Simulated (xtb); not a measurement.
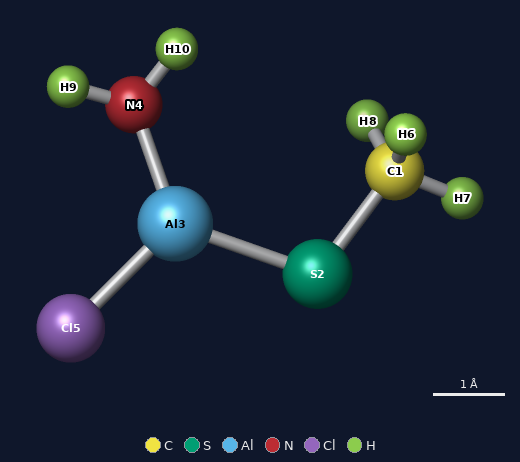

The structure (ball-and-stick view, seen on its broad side; atoms are numbered from 1 in the order of the input). Sticks mark near contacts. Bond lengths as drawn: Al–Cl 2.09 Å, Al–N 1.80 Å, Al–S 2.14 Å, C–H 1.09 Å, C–S 1.83 Å and H–N 1.01 Å.

# Calculation of the molecule and its ions, with input and output: CH$_{5}$AlClNS

- system: CH$_{5}$AlClNS, SMILES C[S][Al]([NH2])[Cl]
- method: GFN1-xTB (xtb 6.7.1)

The geometry was optimised with GFN1-xTB.

The input (geom.xyz)
```
10

C     -0.926803     0.947884     1.429028
S      0.308592     1.654760     0.281913
Al     0.985351     0.082331    -1.003297
N      0.242620    -1.549704    -1.181266
Cl     2.364850     0.636456    -2.473395
H     -0.451584     0.346491     2.201139
H     -1.419783     1.797113     1.895915
H     -1.672806     0.346800     0.912066
H      0.755023    -2.265280    -1.681904
H     -0.185458    -1.996841    -0.380180
```

Hardware: 1 thread of Intel Xeon @ 2.70GHz, 189 GiB of memory available, shared host.

Command:
```bash
xtb geom.xyz --vipea --acc 100 --gfn 1 -c 0 > xtb.out 2> xtb.err
```

What the program printed
```
* xtb version 6.7.1
   ID    Z sym.   atoms
    1    6 C      1
    2   16 S      2
    3   13 Al     3
    4    7 N      4
    5   17 Cl     5
    6    1 H      6-10

           -------------------------------------------------
          |                Calculation Setup                |
           -------------------------------------------------

          program call               : xtb geom.xyz --vipea --acc 100 --gfn 1 -c 0
          coordinate file            : geom.xyz
          omp threads                :                     1

           -------------------------------------------------
          |                 G F N 1 - x T B                 |
           -------------------------------------------------

      * Hamiltonian:
        H0-scaling (s, p, d)           1.850000    2.250000    2.000000
        zeta-weighting                 0.000000
      * Dispersion:
        s8                             2.400000
        a1                             0.630000
        a2                             5.000000
        s9                             0.000000
      * Repulsion:
        kExp                           1.500000
        rExp                           1.000000
      * Coulomb:
        alpha                          2.000000
        third order                    atomic
        anisotropic                    false
      * Halogen bond correction:
        rad-scale                      1.300000
        damping                        0.440000

          ...................................................
          :                      SETUP                      :
          :.................................................:
          :  # basis functions                  48          :
          :  # atomic orbitals                  45          :
          :  # shells                           23          :
          :  # electrons                        30          :
          :  # halogen bonds                     2          :
          :  max. iterations                   250          :
          :  Hamiltonian                  GFN1-xTB          :
          :  restarted?                      false          :
          :  GBSA solvation                  false          :
          :  PC potential                    false          :
          :  electronic temp.          300.0000000     K    :
          :  accuracy                  100.0000000          :
          :  -> integral cutoff          0.2000000E+02      :
          :  -> integral neglect         0.1000000E-05      :
          :  -> SCF convergence          0.1000000E-03 Eh   :
          :  -> wf. convergence          0.2000000E-02 e    :
          :  Broyden damping             0.4000000          :
          :  net charge                          0          :
          :  unpaired electrons                  0          :
          ...................................................

 iter      E             dE          RMSdq      gap      omega  full diag
   1    -17.4869581 -0.174870E+02  0.629E+00    4.05       0.0  T
   2    -17.5048231 -0.178650E-01  0.392E+00    4.29       1.0  T
   3    -17.4986160  0.620710E-02  0.113E+00    4.29       1.0  T
   4    -17.5072370 -0.862106E-02  0.153E-01    4.24       1.0  T
   5    -17.5074326 -0.195588E-03  0.532E-02    4.30       1.0  T
   6    -17.5074459 -0.132749E-04  0.790E-03    4.28       4.0  T
   7    -17.5074463 -0.364522E-06  0.121E-03    4.28      26.1  T

   *** convergence criteria satisfied after 7 iterations ***

         #    Occupation            Energy/Eh            Energy/eV
      -------------------------------------------------------------
         1        2.0000           -0.9057964             -24.6480
       ...           ...                  ...                  ...
         9        2.0000           -0.5068299             -13.7915
        10        2.0000           -0.4761712             -12.9573
        11        2.0000           -0.4733117             -12.8795
        12        2.0000           -0.4663484             -12.6900
        13        2.0000           -0.4370218             -11.8920
        14        2.0000           -0.4202727             -11.4362
        15        2.0000           -0.4041764             -10.9982 (HOMO)
        16                         -0.2467226              -6.7137 (LUMO)
        17                         -0.2052110              -5.5841
        18                         -0.1276140              -3.4726
        19                         -0.1133206              -3.0836
        20                         -0.0942891              -2.5657
       ...                                ...                  ...
        45                          1.1226803              30.5497
      -------------------------------------------------------------
                  HL-Gap            0.1574537 Eh            4.2845 eV
             Fermi-level           -0.3254495 Eh           -8.8559 eV

 SCC (total)                   0 d,  0 h,  0 min,  0.013 sec
 SCC setup                      ...        0 min,  0.000 sec (  0.729%)
 Dispersion                     ...        0 min,  0.000 sec (  0.271%)
 classical contributions        ...        0 min,  0.000 sec (  0.145%)
 integral evaluation            ...        0 min,  0.003 sec ( 26.355%)
 iterations                     ...        0 min,  0.003 sec ( 22.774%)
 molecular gradient             ...        0 min,  0.006 sec ( 47.607%)
 printout                       ...        0 min,  0.000 sec (  2.043%)

         :::::::::::::::::::::::::::::::::::::::::::::::::::::
         ::                     SUMMARY                     ::
         :::::::::::::::::::::::::::::::::::::::::::::::::::::
         :: total energy             -17.388303696528 Eh    ::
         :: gradient norm              0.000060285959 Eh/a0 ::
         :: HOMO-LUMO gap              4.284534408085 eV    ::
         ::.................................................::
         :: SCC energy               -17.507446250474 Eh    ::
         :: -> electrostatic           0.027921684835 Eh    ::
         :: repulsion energy           0.123002698964 Eh    ::
         :: dispersion energy         -0.003860145018 Eh    ::
         :: halogen bond corr.         0.000000000000 Eh    ::
         :: add. restraining           0.000000000000 Eh    ::
         :: total charge               0.000000000000 e     ::
         :::::::::::::::::::::::::::::::::::::::::::::::::::::

           -------------------------------------------------
          |        vertical delta SCC IP calculation        |
           -------------------------------------------------

 iter      E             dE          RMSdq      gap      omega  full diag
   1    -16.9132241 -0.169132E+02  0.254E+00    4.28       0.0  T
   2    -16.7885743  0.124650E+00  0.348E+00    4.24       1.0  T
   3    -16.9474346 -0.158860E+00  0.222E+00    4.90       1.0  T
   4    -16.9456304  0.180420E-02  0.153E+00    4.82       1.0  T
   5    -16.8886025  0.570279E-01  0.250E+00    4.28       1.0  T
   6    -16.9556540 -0.670515E-01  0.146E+00    4.76       1.0  T
   7    -16.9500073  0.564666E-02  0.146E+00    4.75       1.0  T
   8    -16.9407330  0.927433E-02  0.157E+00    4.81       1.0  T
   9    -16.9871181 -0.463851E-01  0.230E-01    4.83       1.0  T
  10    -16.9872344 -0.116258E-03  0.214E-01    4.83       1.0  T
  11    -16.9877673 -0.532934E-03  0.132E-01    4.84       1.0  T
  12    -16.9880418 -0.274512E-03  0.478E-02    4.83       1.0  T
  13    -16.9880822 -0.404052E-04  0.527E-03    4.83       6.0  T
  14    -16.9880813  0.878146E-06  0.803E-03    4.83       3.9  T
     SCC iter.                  ...        0 min,  0.005 sec
     gradient                   ...        0 min,  0.006 sec
------------------------------------------------------------------------
empirical IP shift (eV):    4.8455
delta SCC IP (eV):    9.2871
------------------------------------------------------------------------
           -------------------------------------------------
          |        vertical delta SCC EA calculation        |
           -------------------------------------------------

 iter      E             dE          RMSdq      gap      omega  full diag
   1    -17.6047935 -0.176048E+02  0.281E+00    1.18       0.0  T
   2    -17.6492248 -0.444313E-01  0.148E+00    0.94       1.0  T
   3    -17.6528133 -0.358848E-02  0.878E-01    0.74       1.0  T
   4    -17.6532118 -0.398490E-03  0.368E-01    0.73       1.0  T
   5    -17.6532973 -0.855806E-04  0.516E-02    0.72       1.0  T
   6    -17.6532994 -0.208085E-05  0.227E-02    0.73       1.4  T
   7    -17.6532998 -0.363925E-06  0.362E-03    0.73       8.7  T
   8    -17.6532998 -0.245113E-07  0.107E-03    0.73      29.6  T
     SCC iter.                  ...        0 min,  0.003 sec
     gradient                   ...        0 min,  0.005 sec
------------------------------------------------------------------------
empirical EA shift (eV):    4.8455
delta SCC EA (eV):   -0.8766
------------------------------------------------------------------------
           -------------------------------------------------
          |                Property Printout                |
           -------------------------------------------------

    * Orbital Energies and Occupations

         #    Occupation            Energy/Eh            Energy/eV
      -------------------------------------------------------------
         1        2.0000           -0.7087892             -19.2871
       ...           ...                  ...                  ...
         4        2.0000           -0.4737330             -12.8909
         5        2.0000           -0.3757519             -10.2247
         6        2.0000           -0.3730277             -10.1506
         7        2.0000           -0.3434557              -9.3459
         8        2.0000           -0.3361783              -9.1479
         9        2.0000           -0.3177479              -8.6464
        10        2.0000           -0.3049830              -8.2990
        11        2.0000           -0.3015206              -8.2048
        12        2.0000           -0.2811950              -7.6517
        13        2.0000           -0.2372377              -6.4556
        14        2.0000           -0.2182747              -5.9396
        15        2.0000           -0.1980636              -5.3896
        16        1.0000           -0.0463184              -1.2604 (HOMO)
        17        0.0000           -0.0193810              -0.5274 (LUMO)
        18                          0.0480151               1.3066
        19                          0.0676501               1.8409
        20                          0.0732028               1.9919
        21                          0.0794388               2.1616
        22                          0.1202150               3.2712
        23                          0.1307631               3.5582
        24                          0.1630319               4.4363
        25                          0.1642269               4.4688
        26                          0.1656557               4.5077
        27                          0.1687873               4.5929
       ...                                ...                  ...
        45                          1.3303067              36.1995
      -------------------------------------------------------------
                  HL-Gap            0.0269374 Eh            0.7330 eV
             Fermi-level           -0.0775204 Eh           -2.1094 eV

  Mulliken/CM5 charges         n(s)   n(p)   n(d)
     1C    -0.02749 -0.15930   1.001  3.026  0.000
     2S    -0.26510 -0.26652   1.866  4.392  0.007
     3Al    0.07351  0.03985   1.411  0.946  0.569
     4N    -0.62068 -1.03811   1.447  4.174  0.000
     5Cl   -0.44526 -0.40333   1.873  5.554  0.018
     6H    -0.00576  0.04725   1.006  0.000  0.000
     7H    -0.02102  0.03234   1.021  0.000  0.000
     8H     0.00820  0.06184   0.992  0.000  0.000
     9H     0.15476  0.34605   0.845  0.000  0.000
    10H     0.14883  0.33995   0.851  0.000  0.000

Wiberg/Mayer (AO) data.
largest (>0.10) Wiberg bond orders for each atom

 ---------------------------------------------------------------------------
     #   Z sym  total        # sym  WBO       # sym  WBO       # sym  WBO
 ---------------------------------------------------------------------------
     1   6 C    3.997 --     7 H    0.998     6 H    0.995     8 H    0.990
                             2 S    0.951
     2  16 S    2.169 --     3 Al   1.058     1 C    0.951
     3  13 Al   3.133 --     2 S    1.058     5 Cl   0.970     4 N    0.968
     4   7 N    2.953 --     3 Al   0.968    10 H    0.939     9 H    0.938
     5  17 Cl   1.051 --     3 Al   0.970
     6   1 H    1.020 --     1 C    0.995
     7   1 H    1.035 --     1 C    0.998
     8   1 H    1.013 --     1 C    0.990
     9   1 H    0.990 --     4 N    0.938
    10   1 H    0.992 --     4 N    0.939
 ---------------------------------------------------------------------------

Topologies differ in total number of bonds
Writing topology from bond orders to xtbtopo.mol

 dipole moment from electron density (au)
     X       Y       Z
  -2.5270  -1.7036   2.7268  total (Debye):   10.394

           -------------------------------------------------
          | TOTAL ENERGY              -17.534157264287 Eh   |
          | GRADIENT NORM               0.121356574408 Eh/α |
          | HOMO-LUMO GAP               0.733004367445 eV   |
           -------------------------------------------------

------------------------------------------------------------------------
------------------------------------------------------------------------
 total:
 *  cpu-time:     0 d,  0 h,  0 min,  0.046 sec
 * ratio c/w:     1.000 speedup
 SCF:
 *  cpu-time:     0 d,  0 h,  0 min,  0.039 sec
 * ratio c/w:     1.000 speedup
```

Standard error
```
normal termination of xtb
```

Key numbers

| quantity | value |
| --- | --- |
| outcome | converged |
| electrons treated | 30 |
| total energy | −17.388304 hartree |
| dispersion energy | −0.003860 hartree |
| basis functions | 48 |
| peak memory | 0.071 GiB |

Settings chosen away from the usual ones: method = gfn1-xtb; task = vipea; x = {"accuracy": 100}; geo = {"prev": "A"}. These settings are looser than, or depart from, a standard set-up, so the numbers are not reference values for this system.
